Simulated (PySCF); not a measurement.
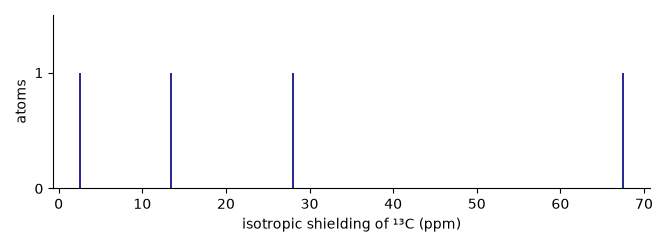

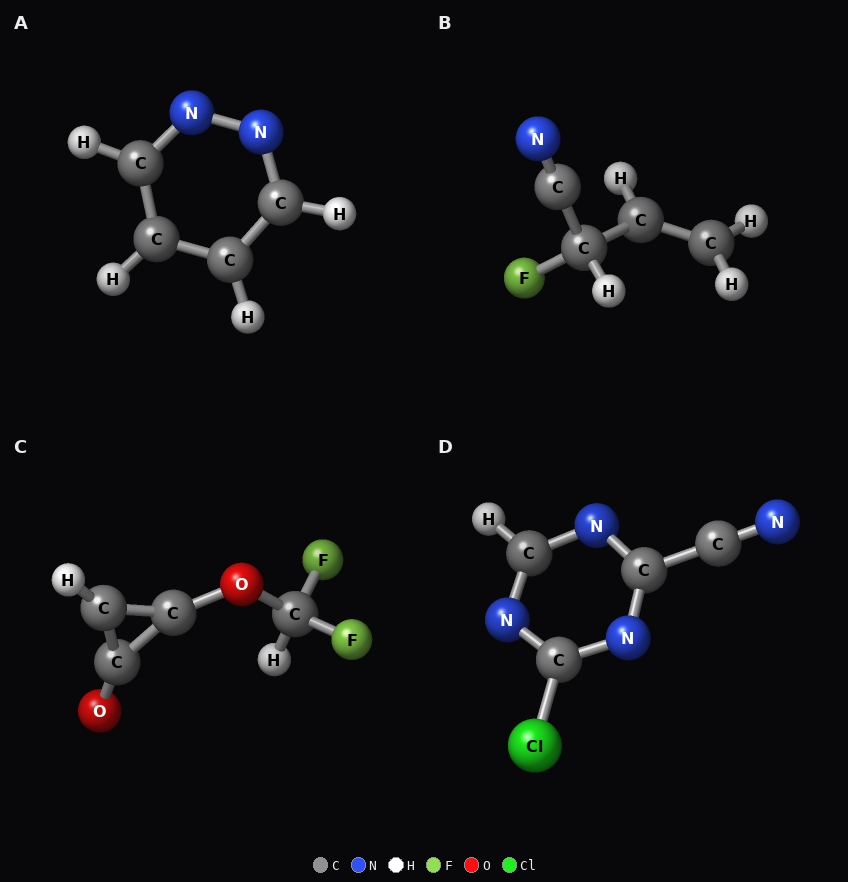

The sticks are computed shieldings of one of the molecules, for one fixed geometry (GFN2-xTB) with near-equal lines merged to their mean. Low shielding means a high chemical shift. Method: GIAO PBE0/pcSseg-1 NMR shielding, non-relativistic, gas phase (PySCF 2.14.0).

Question: Match the spectrum to a structure.

Answer: D, `N#Cc1ncnc(Cl)n1`. Its 4 C atoms give lines at 2.6, 13.4, 28.0, 67.4 ppm.

Time and hardware: 4 timed runs behind this (PBE0/pcSseg-1 NMR shielding; inputs of 10 atoms) took 7.3 to 22 s of wall time each, on one thread (processor not recorded).
